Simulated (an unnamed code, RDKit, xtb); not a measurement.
# C6H10O2: ranking a sample of isomers

Which of a sample of isomers of C6H10O2 is the most stable in the gas at 298.15 K, and what are its properties? The sample is small against all isomers, and the most stable one of this formula need not be in it.

Plan: many cheap relaxations first (GFN2-xTB), then density-functional screening, relaxation at B3LYP-D3(BJ)/def2-SVP, vibrations (at GFN2-xTB) and a final energy. The numbers are computed, not measured.

### Step 1. Possible bonding patterns

Isomers were taken from a list of plausible structures; this is a sample, not all of them. That gives 14 candidates.

| label | SMILES | spin |
| --- | --- | --- |
| c097 | O=C1CCC(O)CC1 | singlet |
| c198 | CC1=CO[C@H](CO)C1 | singlet |
| c267 | CC[C@]1(C)COC1=O | singlet |
| c378 | CO/C=C1/C[C@@H]1OC | singlet |
| c438 | COCCC(C)=C=O | singlet |
| c569 | C#CCC(OC)OC | singlet |
| c642 | CCC[C@@H]1OCC1=O | singlet |
| c656 | CCOC1=COCC1 | singlet |
| c796 | COC(=O)C1CCC1 | singlet |
| c848 | C/C=C/C(=O)OCC | singlet |
| c882 | OCC[C@@H]1C=COC1 | singlet |
| c893 | C[C@@H]1OCC12COC2 | singlet |
| c894 | CC(=O)CCCC=O | singlet |
| c941 | C=C[C@H](CC)OC=O | singlet |

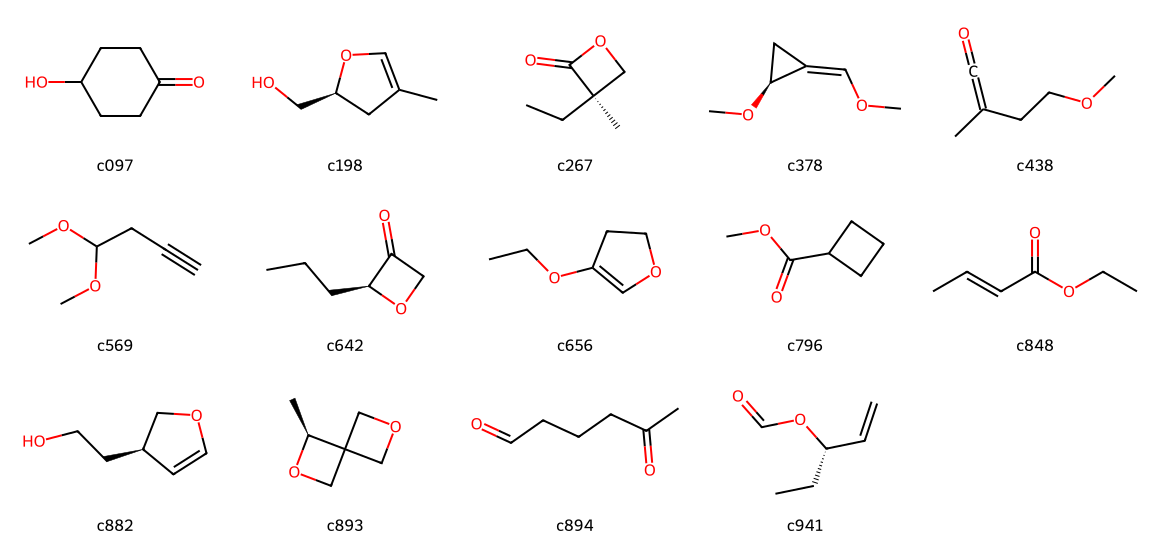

Structural formulas of the candidates.

Candidates are built by distance geometry, with a force field where one applies, in up to four conformers (letters a to d).

### Step 2. Cheap relaxation of all starts

All 44 starts are relaxed the same way. One of them, c642a (taken from a list of plausible isomers, embedded by distance geometry and MMFF94), in full:

start.xyz

```xyz
18
c642a
C      0.457696    -0.849445    -2.426443
C      0.497414    -0.290792    -1.041483
C      1.520021    -0.975511    -0.178284
C      1.467282    -0.447319     1.270147
C      3.095209     0.532809     2.228980
C      2.591158    -0.917810     2.210506
O      1.988715     0.843414     1.363610
O      2.940891    -1.975959     2.667987
H      1.430419    -0.657936    -2.912251
H     -0.296200    -0.278553    -3.050958
H      0.230763    -1.932234    -2.465628
H     -0.516252    -0.466825    -0.625222
H      0.677979     0.783546    -1.084214
H      2.511746    -0.894499    -0.583919
H      1.308847    -2.086981    -0.134493
H      0.514881    -0.528876     1.745200
H      2.941398     0.965220     3.248124
H      4.061104     0.717479     1.833024
```

Run with:

```
xtb start.xyz --gfn 2 --opt
```

Standard output (excerpt; [...] marks lines left out):

```text
* xtb version 6.7.1
[...]
          :  # basis functions                  42          :
[...]
          :  # electrons                        46          :
[...]
          :  Hamiltonian                  GFN2-xTB          :
[...]
          :  net charge                          0          :
          :  unpaired electrons                  0          :
[...]
   *** convergence criteria satisfied after 11 iterations ***
[...]
   *** GEOMETRY OPTIMIZATION CONVERGED AFTER 7 ITERATIONS ***
[...]
   *** convergence criteria satisfied after 3 iterations ***
[...]
         ::                     SUMMARY                     ::
         :::::::::::::::::::::::::::::::::::::::::::::::::::::
         :: total energy             -26.042282750848 Eh    ::
         :: gradient norm              0.000604939788 Eh/a0 ::
         :: HOMO-LUMO gap              3.665772553495 eV    ::
         ::.................................................::
         :: SCC energy               -26.334300325528 Eh    ::
         :: -> isotropic ES            0.041537655594 Eh    ::
         :: -> anisotropic ES          0.004308532675 Eh    ::
         :: -> anisotropic XC          0.005617655672 Eh    ::
         :: -> dispersion             -0.010814990591 Eh    ::
         :: repulsion energy           0.292017574680 Eh    ::
         :: add. restraining           0.000000000000 Eh    ::
         :: total charge              -0.000000000000 e     ::
         :::::::::::::::::::::::::::::::::::::::::::::::::::::
[...]
        23        2.0000           -0.4102616             -11.1638 (HOMO)
        24                         -0.2755470              -7.4980 (LUMO)
[...]
     #   Z          covCN         q      C6AA      α(0)
     1   6          3.752    -0.106    22.576     6.776
     2   6          3.802    -0.054    21.547     6.609
     3   6          3.802    -0.060    21.646     6.624
     4   6          4.040     0.084    19.119     6.211
     5   6          3.989     0.047    19.713     6.308
     6   6          2.880     0.229    23.197     7.896
     7   8          1.766    -0.326    19.444     5.954
     8   8          0.856    -0.319    20.129     6.015
     9   1          0.925     0.039     2.468     2.457
    10   1          0.925     0.041     2.438     2.442
    11   1          0.925     0.038     2.479     2.462
    12   1          0.924     0.035     2.514     2.480
    13   1          0.924     0.050     2.320     2.382
    14   1          0.924     0.050     2.316     2.380
[...]
     #   Z sym  total        # sym  WBO       # sym  WBO       # sym  WBO
 ---------------------------------------------------------------------------
     1   6      3.995 --     2      1.019    11      0.988     9      0.988
                            10      0.986
     2   6      3.995 --     1      1.019     3      1.003    12      0.978
                            13      0.977
     3   6      3.990 --     2      1.003    14      0.975     4      0.974
                            15      0.971
     4   6      3.948 --     3      0.974     6      0.963     7      0.960
                            16      0.940
     5   6      3.956 --     7      0.983     6      0.979    17      0.948
                            18      0.947
     6   6      3.919 --     8      1.896     5      0.979     4      0.963
     7   8      2.029 --     5      0.983     4      0.960
     8   8      2.138 --     6      1.896
[...]
molecular dipole:
                 x           y           z       tot (Debye)
 q only:       -0.205       0.235      -0.434
   full:       -0.192       0.337      -0.359       1.342
molecular quadrupole (traceless):
[...]
          | TOTAL ENERGY              -26.042282750848 Eh   |
          | GRADIENT NORM               0.000604939788 Eh/α |
          | HOMO-LUMO GAP               3.665772553495 eV   |
           -------------------------------------------------
[...]
```

### Step 3. The minima found

44 of the 44 relaxations converged; 1 ended on a minimum already found. 43 distinct structures remain, the lowest 22 here:

| label | start | SMILES after | spin | energy (kcal/mol) |
| --- | --- | --- | --- | --- |
| c097a | drawn | O=C1CCC(O)CC1 | singlet | 0.0 |
| c097b | drawn | O=C1CCC(O)CC1 | singlet | 1.1 |
| c097c | drawn | O=C1CCC(O)CC1 | singlet | 2.7 |
| c267b | drawn | CC[C@]1(C)COC1=O | singlet | 2.9 |
| c267a | drawn | CC[C@]1(C)COC1=O | singlet | 3.0 |
| c267c | drawn | CC[C@]1(C)COC1=O | singlet | 3.0 |
| c796b | drawn | COC(=O)C1CCC1 | singlet | 3.6 |
| c796a | drawn | COC(=O)C1CCC1 | singlet | 3.7 |
| c848b | drawn | C/C=C/C(=O)OCC | singlet | 9.1 |
| c848a | drawn | C/C=C/C(=O)OCC | singlet | 9.6 |
| c848d | drawn | C/C=C/C(=O)OCC | singlet | 10.0 |
| c848c | drawn | C/C=C/C(=O)OCC | singlet | 10.5 |
| c198a | drawn | CC1=CO[C@H](CO)C1 | singlet | 11.9 |
| c198b | drawn | CC1=CO[C@H](CO)C1 | singlet | 12.2 |
| c198c | drawn | CC1=CO[C@H](CO)C1 | singlet | 12.8 |
| c198d | drawn | CC1=CO[C@H](CO)C1 | singlet | 13.4 |
| c656a | drawn | CCOC1=COCC1 | singlet | 13.9 |
| c656b | drawn | CCOC1=COCC1 | singlet | 16.4 |
| c882c | drawn | OCC[C@@H]1C=COC1 | singlet | 18.0 |
| c882d | drawn | OCC[C@@H]1C=COC1 | singlet | 18.6 |
| c882a | drawn | OCC[C@@H]1C=COC1 | singlet | 19.4 |
| c882b | drawn | OCC[C@@H]1C=COC1 | singlet | 19.8 |

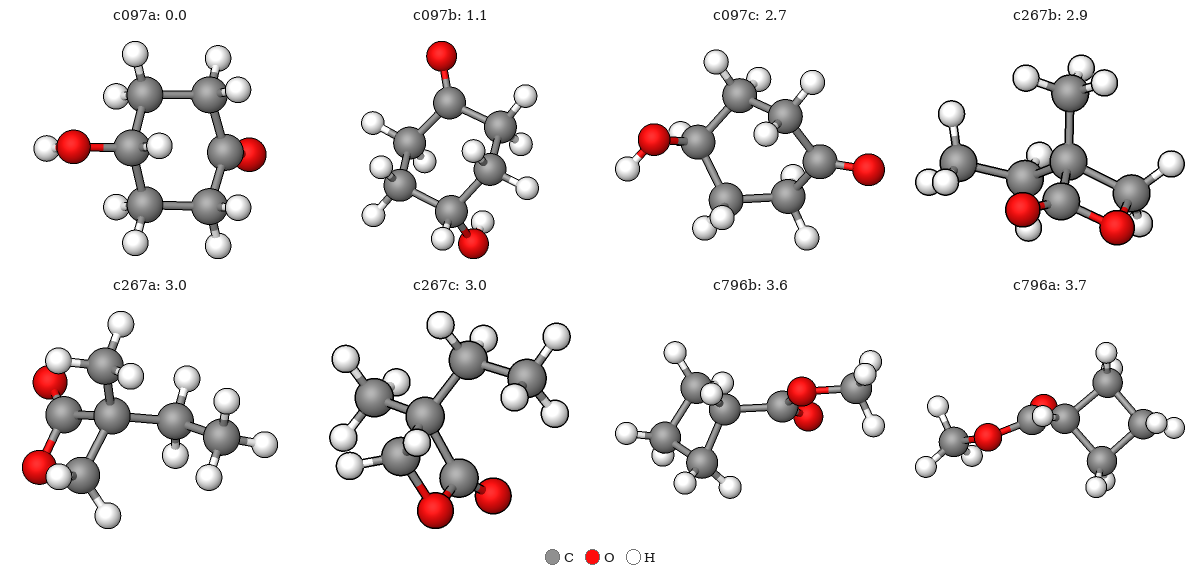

The 8 lowest minima that did not fall apart, with their GFN2-xTB energies in kcal/mol.

### Step 4. Second filter: single points

A choice of the minima (the low ones first, few conformers of a pattern, up to a cap) and the lowest that fell apart get a single point at r2SCAN-D4/def2-SVP on the tight-binding geometry, and one at HF/STO-3G for comparison. The lowest singlets are also tried as triplets at the same geometry (label ending in t). Within 60 kcal/mol but not screened, among others: c097c, c267c, c848d, c848c, c198c, c198d, c882a, c882b, c894c, c894a and 17 more. The first, c097a:

input.yaml

```yaml
crystal:
  periodic: [false, false, false]
  atoms:
    - {symbol: C, position_ang: [-0.996909, 2.414301, -0.600954]}
    - {symbol: C, position_ang: [-0.898249, 1.426600, -1.741858]}
    - {symbol: C, position_ang: [-0.290166, 0.103002, -1.278603]}
    - {symbol: C, position_ang: [1.068035, 0.329968, -0.608073]}
    - {symbol: C, position_ang: [0.887978, 1.263957, 0.592845]}
    - {symbol: C, position_ang: [0.298255, 2.604876, 0.156679]}
    - {symbol: O, position_ang: [-2.009815, 3.005574, -0.329440]}
    - {symbol: O, position_ang: [1.682910, -0.882801, -0.243187]}
    - {symbol: H, position_ang: [-0.261139, 1.869323, -2.511854]}
    - {symbol: H, position_ang: [-1.890460, 1.267226, -2.166899]}
    - {symbol: H, position_ang: [-0.169128, -0.569933, -2.129762]}
    - {symbol: H, position_ang: [-0.965532, -0.377531, -0.564430]}
    - {symbol: H, position_ang: [1.761618, 0.783087, -1.325645]}
    - {symbol: H, position_ang: [1.120370, -1.337221, 0.394637]}
    - {symbol: H, position_ang: [0.219018, 0.790003, 1.317299]}
    - {symbol: H, position_ang: [1.852187, 1.421288, 1.080263]}
    - {symbol: H, position_ang: [0.118505, 3.246588, 1.020398]}
    - {symbol: H, position_ang: [1.002028, 3.111823, -0.508401]}
basis:
  gaussian: {orbitals: def2-SVP}
scf: {lower_state_search: "off"}
hamiltonian: {xc: {name: r2SCAN}, dispersion: d4}
```

Run with:

```
dft run input.yaml --threads 4 --pin off --max-ram 8700MiB --events-out events.jsonl --progress --plain --runs-dir runs
```

Standard output (excerpt; [...] marks lines left out):

```text
Warning: RAYON_NUM_THREADS=4 ignored (pool sized by the plan → 4); use --threads N
Functional definition: r2SCAN
  name "r2SCAN"
[...]
1814 factors; their error is unknown
[...]
mean field -10465.55566442 eV, -384.6020768589 hartree, gradient 2.0e-6 eV, S^2 0.000000; 0 other end points of the search recorded, 0 dependent functions left out
reference -10465.55567516 eV, -384.6020772536 hartree; 31, 31 occupied and 131, 131 virtual orbitals, 1814 factors
Total energy: -10465.67272275 eV, -384.6063786732 hartree
Checks for a lower state left out: stability, starts, cluster_reference, orbital_swaps, neighbouring_geometries, increment
```

Wall time 2.5 s (4 threads of Arm Neoverse V1, shared host); peak memory 0.23 GiB.

Relative energies in kcal/mol, each column from its lowest structure that stays in one piece:

| label | SMILES | spin | GFN2-xTB | HF/STO-3G | r2SCAN-D4/def2-SVP |
| --- | --- | --- | --- | --- | --- |
| c097a | O=C1CCC(O)CC1 | singlet | 0.0 | 0.0 | 0.0 |
| c097b | O=C1CCC(O)CC1 | singlet | 1.1 | 1.4 | 0.4 |
| c848b | C/C=C/C(=O)OCC | singlet | 9.1 | 27.7 | 2.1 |
| c848a | C/C=C/C(=O)OCC | singlet | 9.6 | 27.4 | 2.2 |
| c267b | CC[C@]1(C)COC1=O | singlet | 2.9 | 5.1 | 3.6 |
| c267a | CC[C@]1(C)COC1=O | singlet | 3.0 | 5.2 | 4.0 |
| c894b | CC(=O)CCCC=O | singlet | 19.8 | 30.7 | 8.4 |
| c796b | COC(=O)C1CCC1 | singlet | 3.6 | 12.7 | 11.9 |
| c796a | COC(=O)C1CCC1 | singlet | 3.7 | 12.9 | 12.4 |
| c941a | C=C[C@H](CC)OC=O | singlet | 19.9 | 41.2 | 14.7 |
| c198b | CC1=CO[C@H](CO)C1 | singlet | 12.2 | 16.0 | 21.3 |
| c198a | CC1=CO[C@H](CO)C1 | singlet | 11.9 | 16.0 | 21.8 |
| c882c | OCC[C@@H]1C=COC1 | singlet | 18.0 | 23.5 | 30.1 |
| c882d | OCC[C@@H]1C=COC1 | singlet | 18.6 | 24.7 | 31.3 |
| c656a | CCOC1=COCC1 | singlet | 13.9 | 13.2 | 32.6 |
| c656b | CCOC1=COCC1 | singlet | 16.4 | 15.5 | 36.0 |
| c097at | O=C1CCC(O)CC1 | triplet | – | – | 81.4 |
| c848bt | C/C=C/C(=O)OCC | triplet | – | – | 87.1 |

Measured from c097a, GFN2-xTB misplaces c656b by 20 kcal/mol against r2SCAN-D4/def2-SVP, so minima dropped on its energies alone could hide the lowest isomer.

### Step 5. Third filter: density-functional geometries

7 candidates are relaxed at B3LYP-D3(BJ)/def2-SVP (chosen among the lowest in one piece, one conformer a pattern). The first, c097a:

input.yaml: that of step 4 with these lines changed.

```diff
@@ -22,4 +22,10 @@
 basis:
-  gaussian: {orbitals: def2-SVP}
-scf: {lower_state_search: "off"}
-hamiltonian: {xc: {name: r2SCAN}, dispersion: d4}
+  gaussian:
+    orbitals: def2-SVP
+hamiltonian:
+  xc: {name: B3LYP}
+  dispersion: d3bj
+scf:
+  lower_state_search: off
+relax:
+  f_tol: 0.006
```

Run with:

```
dft run input.yaml --threads 4 --pin off --max-ram 8700MiB --events-out events.jsonl --progress --plain --runs-dir runs
```

Standard output (excerpt; [...] marks lines left out):

```text
Warning: RAYON_NUM_THREADS=4 ignored (pool sized by the plan → 4); use --threads N
[...]
Functional definition: B3LYP
  name "B3LYP"
[...]
1839 factors; integrals over basis functions are off by at most 2.5e-4 eV
[...]
mean field -10471.52254360 eV, -384.8213556244 hartree, gradient 2.5e-6 eV, S^2 0.000000; 0 other end points of the search recorded, 0 dependent functions left out
[...]
reference -10471.52278553 eV, -384.8213645150 hartree; 31, 31 occupied and 131, 131 virtual orbitals, 1839 factors
relax step   1: F+E_penalty+E_count = -10472.29957899 eV  Δ(F+E_penalty+E_count) = +0.000e0 eV  max|allowed force component| = 5.609e-1 eV/Å  Δτ_max = 0.0000 Å  (16 SCF iters, accepted)
[...]
relax step   7: F+E_penalty+E_count = -10472.34356020 eV  Δ(F+E_penalty+E_count) = -5.554e-5 eV  max|allowed force component| = 7.698e-3 eV/Å  Δτ_max = 0.0083 Å  (15 SCF iters, accepted)
[...]
Atom 9 at    -1.924467     1.277302    -2.159583 Å, force    -0.000403    -0.000069    -0.000579 eV/Å
Atom 10 at    -0.142218    -0.582482    -2.150893 Å, force    -0.000167    -0.000237    -0.000382 eV/Å
Atom 11 at    -0.956586    -0.414676    -0.586574 Å, force    -0.000568    -0.000050     0.000814 eV/Å
Atom 12 at     1.766297     0.773547    -1.323316 Å, force     0.000134     0.000792    -0.000543 eV/Å
Atom 13 at     1.098038    -1.342963     0.411293 Å, force     0.002640    -0.002733     0.000044 eV/Å
Atom 14 at     0.256738     0.780667     1.339378 Å, force    -0.000870    -0.000357     0.000325 eV/Å
Atom 15 at     1.887993     1.417714     1.071760 Å, force     0.000282     0.000188     0.000319 eV/Å
Atom 16 at     0.089546     3.261540     1.037510 Å, force     0.000188     0.000555     0.000389 eV/Å
Atom 17 at     1.000828     3.145147    -0.485994 Å, force     0.000689     0.000426    -0.000582 eV/Å
Dipole moment:     0.219991    -0.219503    -0.002346 e Å
Checks for a lower state left out: stability, starts, cluster_reference, orbital_swaps, neighbouring_geometries, increment
```

Run time: 26 s. Hardware: 4 threads of Arm Neoverse V1, shared host; peak memory 0.49 GiB.

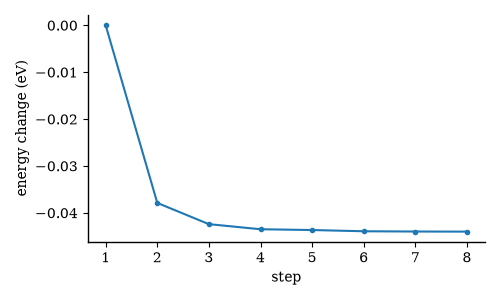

Energy along the run, all evaluated steps.

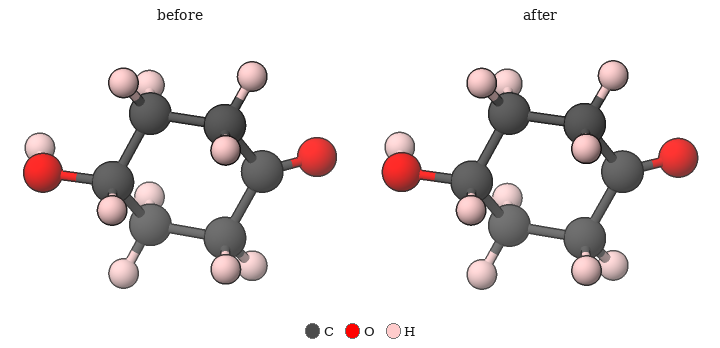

Before and after, at one scale.

After the run. Some bond lengths: C1–C2 1.523 Å, C2–C3 1.536 Å, C3–C4 1.532 Å, C4–C5 1.532 Å, C1–C6 1.523 Å, C5–C6 1.536 Å, C1–O7 1.210 Å, C4–O8 1.413 Å, C2–H9 1.106 Å, C2–H10 1.099 Å, C3–H11 1.101 Å, C3–H12 1.106 Å, C4–H13 1.105 Å, O8–H14 0.967 Å, C5–H15 1.106 Å, C5–H16 1.101 Å. Some angles: C1–C2–C3 112.1°, C2–C1–C6 114.6°, C2–C1–O7 122.7°, C6–C1–O7 122.7°, C2–C3–C4 112.1°, C3–C4–C5 110.5°, C3–C4–O8 112.1°, C5–C4–O8 112.1°, C4–C5–C6 112.1°, C1–C6–C5 112.1°.

### Step 6. After refinement

| label | spin | r2SCAN-D4/def2-SVP (kcal/mol) | B3LYP-D3(BJ)/def2-SVP, relaxed (kcal/mol) | time |
| --- | --- | --- | --- | --- |
| c097a | singlet | 0.0 | 0.0 | 26 s |
| c848b | singlet | 2.1 | 1.1 | 29 s |
| c267b | singlet | 3.6 | 4.9 | 23 s |
| c894b | singlet | 8.4 | 5.7 | 59 s |
| c796b | singlet | 11.9 | 11.9 | 64 s |
| c941a | singlet | 14.7 | 12.0 | 45 s |
| c198b | singlet | 21.3 | 21.0 | 34 s |

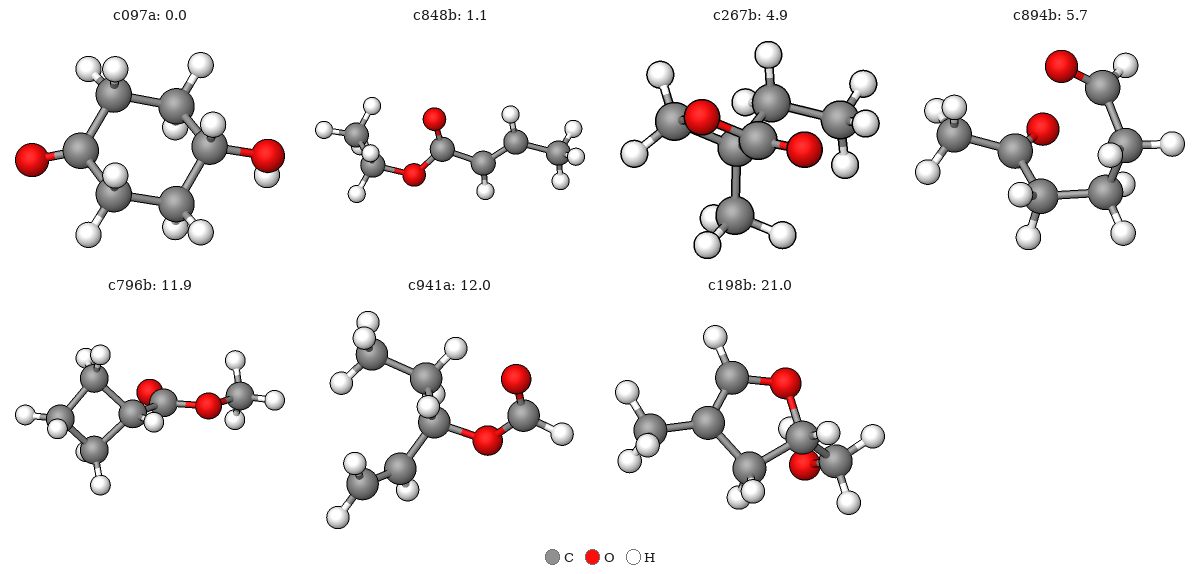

The relaxed structures, with energies at B3LYP-D3(BJ)/def2-SVP in kcal/mol.

### Step 7. Are they minima? Harmonic frequencies

The lowest few in one piece go on as finalists. In this search the thermal terms come from GFN2-xTB at its own nearest minimum. The first, c097a:

start.xyz

```xyz
18
c097a
C     -0.999977     2.430421    -0.608978
C     -0.916818     1.419601    -1.744977
C     -0.278424     0.096735    -1.295369
C      1.068759     0.314704    -0.599087
C      0.909538     1.267123     0.590346
C      0.292840     2.611392     0.175255
O     -2.009982     3.046168    -0.354893
O      1.678231    -0.904328    -0.226432
H     -0.290831     1.872517    -2.536431
H     -1.924467     1.277302    -2.159583
H     -0.142218    -0.582482    -2.150893
H     -0.956586    -0.414676    -0.586574
H      1.766297     0.773547    -1.323316
H      1.098038    -1.342963     0.411293
H      0.256738     0.780667     1.339378
H      1.887993     1.417714     1.071760
H      0.089546     3.261540     1.037510
H      1.000828     3.145147    -0.485994
```

Run with:

```
xtb start.xyz --gfn 2 --ohess tight
```

Standard output (excerpt; [...] marks lines left out):

```text
* xtb version 6.7.1
[...]
          :  # basis functions                  42          :
[...]
          :  # electrons                        46          :
[...]
          :  Hamiltonian                  GFN2-xTB          :
[...]
          :  net charge                          0          :
          :  unpaired electrons                  0          :
[...]
   *** convergence criteria satisfied after 11 iterations ***
[...]
   *** GEOMETRY OPTIMIZATION CONVERGED AFTER 10 ITERATIONS ***
[...]
   *** convergence criteria satisfied after 3 iterations ***
[...]
         ::                     SUMMARY                     ::
         :::::::::::::::::::::::::::::::::::::::::::::::::::::
         :: total energy             -26.080513509830 Eh    ::
         :: gradient norm              0.000087764107 Eh/a0 ::
         :: HOMO-LUMO gap              3.811334107680 eV    ::
         ::.................................................::
         :: SCC energy               -26.373966685197 Eh    ::
         :: -> isotropic ES            0.050249782409 Eh    ::
         :: -> anisotropic ES          0.002355989738 Eh    ::
         :: -> anisotropic XC          0.006221138566 Eh    ::
         :: -> dispersion             -0.012308430400 Eh    ::
         :: repulsion energy           0.293453175367 Eh    ::
         :: add. restraining           0.000000000000 Eh    ::
         :: total charge              -0.000000000000 e     ::
         :::::::::::::::::::::::::::::::::::::::::::::::::::::
[...]
        23        2.0000           -0.3967513             -10.7962 (HOMO)
        24                         -0.2566872              -6.9848 (LUMO)
[...]
molecular dipole:
                 x           y           z       tot (Debye)
 q only:        0.472      -0.375      -0.064
   full:        0.444      -0.423      -0.017       1.558
molecular quadrupole (traceless):
[...]
          | TOTAL ENERGY              -26.080513509832 Eh   |
          | TOTAL ENTHALPY            -25.920049024353 Eh   |
          | TOTAL FREE ENERGY         -25.960662030192 Eh   |
          | GRADIENT NORM               0.000087664372 Eh/α |
[...]
```

### Step 8. Zero-point energy and free-energy terms

As xtb prints them, at 298.15 K, with its own treatment of low modes:

| label | SMILES | spin | lowest mode (cm⁻¹) | zero-point (kcal/mol) | G − E (kcal/mol) |
| --- | --- | --- | --- | --- | --- |
| c097a | O=C1CCC(O)CC1 | singlet | 68 | 95.3 | 75.2 |
| c848b | C/C=C/C(=O)OCC | singlet | 57 | 92.8 | 70.8 |
| c267b | CC[C@]1(C)COC1=O | singlet | 87 | 94.6 | 73.8 |
| c894b | CC(=O)CCCC=O | singlet | 59 | 92.8 | 71.1 |
| c796b | COC(=O)C1CCC1 | singlet | 6 | 94.4 | 72.6 |
| c941a | C=C[C@H](CC)OC=O | singlet | 29 | 92.8 | 71.0 |
| c198b | CC1=CO[C@H](CO)C1 | singlet | 57 | 94.0 | 73.1 |

(Part 1 of 2 ends here.)
